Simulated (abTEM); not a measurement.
# NiS: tilting the beam through the 100 reflection

NiS (space group P6₃/mmc, No. 194), a = 3.467 Å and c = 5.183 Å. A beam of 300 keV electrons is tilted in steps through the Bragg condition of 100 (1.0 on the axis, a tilt of 3.28 mrad), in a multislice simulation (abTEM) with the atoms at rest. It is also turned 46 mrad off the zone axis [001], so that at the Bragg condition 84 % or more of the intensity stays in the row of reflections through the direct beam and 100.

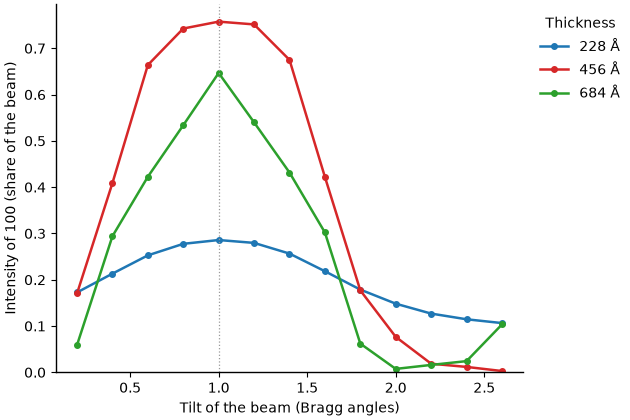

Behind 228 Å the curve is a single broad hump of 29 %. Behind 684 Å the highest value shown is 65 %, at the Bragg condition. The potential includes the change by bonding. With free atoms alone the curve for 684 Å would differ by up to 11 % of its highest value; such differences let electron diffraction measure bonding.

Cost of the run (abTEM, rocking curves, NiS): 64 s of wall time on 1 thread of Arm Neoverse N1, shared host.
